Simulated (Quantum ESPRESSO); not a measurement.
# Band gap under strain: 1T-ZnCl₂ monolayer

Runs of 1T-ZnCl₂ monolayer, by PBEsol in Quantum ESPRESSO; each point is a run of its own.

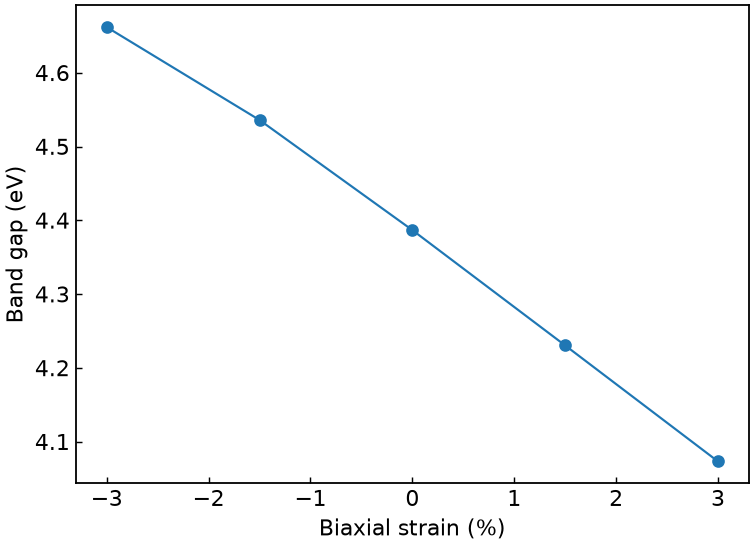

The gap is 4.39 eV in the starting cell, from which the strain counts, 4.66 eV at −3 % and 4.07 eV at +3 %. Among these cells the one at −1.5 % has the lowest energy, so the starting cell isn't quite the equilibrium of this functional. The gaps are taken between the mesh's k-points, so a finer mesh can make them a little smaller.

```
Biaxial strain (%)  Band gap (eV)
                −3           4.66
              −1.5           4.54
                 0           4.39
               1.5           4.23
                 3           4.07
```

Unless a measurement is named, the values are calculated.

Cost of the run (Quantum ESPRESSO, whole script of 5 runs, PBEsol, ZnCl2, k-mesh 12×12×1, cutoff 40 Ry): 5.1 min of wall time on 2 MPI ranks of Arm Neoverse V2, shared host.

[This study's Quantum ESPRESSO runs used version 7.5.]
